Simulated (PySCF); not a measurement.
## A study: C₄H₉N, SMILES `C/C=C/CN`

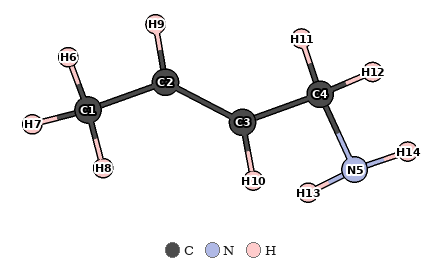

The molecule, with its atoms numbered as below. No frequency check shows the geometry to be a minimum.

Coordinates in Å:

```
C1      -2.5007   -0.2537   -0.0383
C2      -1.1489    0.3531   -0.2159
C3      -0.0441   -0.0842    0.3632
C4       1.3109    0.5278    0.1846
N5       2.2739   -0.5102   -0.1661
H6      -3.1915    0.4803    0.3761
H7      -2.8998   -0.5735   -1.0008
H8      -2.4581   -1.1119    0.6274
H9      -1.1121    1.2203   -0.8646
H10     -0.0626   -0.9522    1.0071
H11      1.2538    1.3441   -0.5559
H12      1.6398    0.9598    1.1373
H13      2.0112   -0.9431   -1.0457
H14      3.1990   -0.1104   -0.2802
```

Part 1: Bonding charge

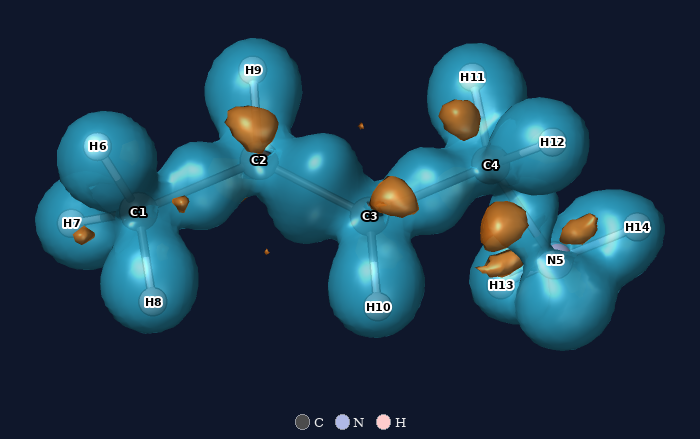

Deformation density (molecule less spherical, spin-averaged free atoms at the same positions), surfaces at ±0.1 e/Å³; light blue: gain, orange: loss.

Level of theory: CAM-B3LYP/6-31+G* (PySCF), at a geometry from GFN2-xTB.

**How much density has each bond gained at its critical point, relative to the free atoms?**

The five largest and four smallest: N5–H14: +0.79 e/Å³ at the bond critical point (bond length 1.01 Å). N5–H13: +0.78 e/Å³ at the bond critical point (bond length 1.01 Å). C2–C3: +0.75 e/Å³ at the bond critical point (bond length 1.32 Å). C3–H10: +0.70 e/Å³ at the bond critical point (bond length 1.08 Å). C2–H9: +0.69 e/Å³ at the bond critical point (bond length 1.08 Å). C1–H7: +0.64 e/Å³ at the bond critical point (bond length 1.09 Å). C3–C4: +0.54 e/Å³ at the bond critical point (bond length 1.50 Å). C1–C2: +0.51 e/Å³ at the bond critical point (bond length 1.49 Å). C4–N5: +0.35 e/Å³ at the bond critical point (bond length 1.46 Å). In all, 3.0 electrons gather in the regions of gain relative to the promolecule.

**Where do the Hirshfeld charges lie?**

The highest Hirshfeld charge is on H14 (+0.11 e), the lowest on N5 (−0.25 e).

Part 2: Bond critical points

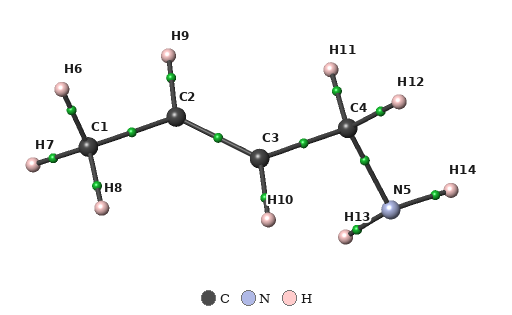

Molecular graph of the electron density (QTAIM): bond paths, bond critical points (green), ring points (magenta, if any); weak paths are dashed.

**How many critical points of each kind are there, and does the count close?**

14 nuclei, 13 bond, 0 ring and 0 cage critical points: 14 − 13 + 0 − 0 = 1, as the Poincaré–Hopf relation requires.

**Tabulate density, Laplacian, ellipticity and energy density at the bond critical points (atomic units).**

```
  bond  length (Å)  ρ (a.u.)  ∇²ρ (a.u.)     ε  H (a.u.)
 C2–C3       1.322     0.355       −1.07  0.39    −0.411
N5–H14       1.014     0.331       −1.63  0.04    −0.458
N5–H13       1.015     0.331       −1.63  0.04    −0.457
C3–H10       1.081     0.280       −1.00  0.01    −0.286
 C2–H9       1.084     0.278       −0.98  0.01    −0.282
 C1–H8       1.087     0.274       −0.94  0.01    −0.273
C4–H12       1.097     0.274       −0.94  0.02    −0.271
 C1–H6       1.090     0.271       −0.91  0.01    −0.268
 C1–H7       1.090     0.271       −0.91  0.01    −0.268
 C4–N5       1.459     0.270       −0.79  0.04    −0.312
C4–H11       1.104     0.270       −0.89  0.02    −0.261
 C3–C4       1.497     0.264       −0.67  0.05    −0.225
 C1–C2       1.492     0.262       −0.65  0.03    −0.222
```

**What kind of interaction is C4–N5?**

Shared-shell (covalent): ρ = 0.270, ∇²ρ = −0.79, H = −0.312 a.u.

Part 3: Electrostatic potential

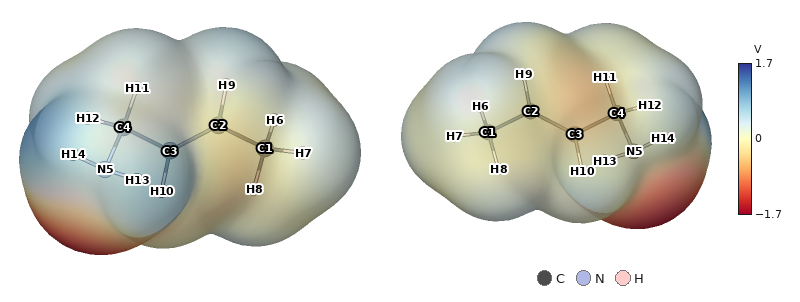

Electrostatic potential on the surface of electron density 0.001 a.u. (back view left, front view right).

**Where are the extremes of the potential on the surface?**

Highest: 1.16 V, 1.3 Å from H14. Further maxima include 0.52 V, 1.4 Å from H9; 0.43 V, 1.4 Å from H7. Lowest: −1.69 V, 2.1 Å from N5. Further minima include −0.59 V, off the C2–C3 bond (2.2 Å from its atoms); −0.49 V, off the C2–C3 bond (2.2 to 2.3 Å from its atoms). The surface is sampled at points, so like sites can differ by a few per cent and only the strongest of them is named.

**What volume does the surface enclose, and what is the dipole moment?**

About 123 Å³; the dipole moment is 1.5 D.

Part 4: Excited states

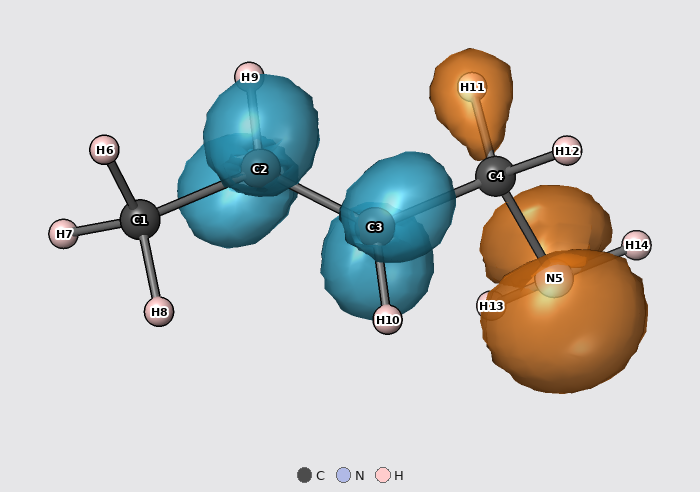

Unrelaxed difference density of S₁ less the ground state (TDA singlet states), ±0.06 e/Å³; light blue: gain, orange: loss.

Level of theory: B3LYP/6-31G* (PySCF), at a geometry from GFN2-xTB. Without diffuse functions Rydberg states are missing, so the states' numbers hold for this basis only.

**How does the charge move on excitation?**

0.89 e is displaced in all, of which about 0.8 e passes between atoms: N5 (0.63 e) and H11 (0.07 e) lose electrons and C2 (0.32 e) and C3 (0.27 e) gain them. The state: 6.01 eV (206 nm), f = 0.014, charge transfer, whose energy this functional puts too low; the leading pair carries 100 %; hole on N5 (68 %), C4 (10 %) and H11 (7 %), electron on C2 (32 %), C3 (29 %) and C4 (6 %); their centroids lie 2.3 Å apart.

Part 5: Localised orbitals

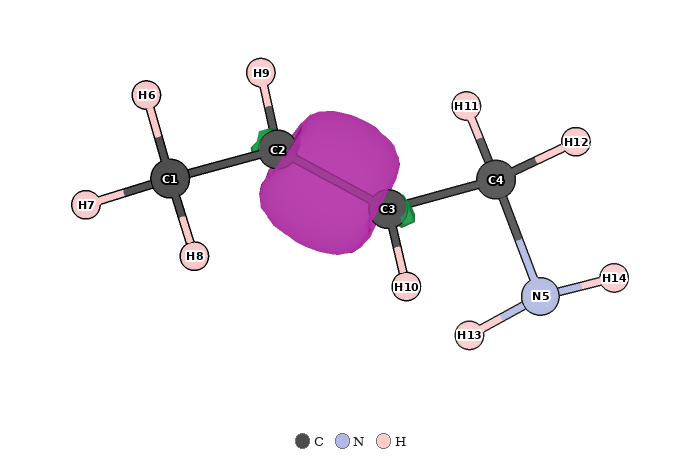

Intrinsic bond orbitals (IBO), occupied; each surface holds about 70 % of the orbital's density. Energies are diagonal elements of the Fock matrix.

Computed with PySCF, BLYP/6-31G*, geometry: GFN2-xTB.

**What does this orbital represent?**

σ bond C2–C3 (C2 50 %, C3 50 %; −14.5 eV).

Cost: 3 timed runs behind this (inputs of 14 atoms) took 16 s to 2.3 min of wall time each, on one thread of Intel Xeon Platinum 8259CL (Skylake/Cascade Lake). The hosts were shared, so the times are rough.
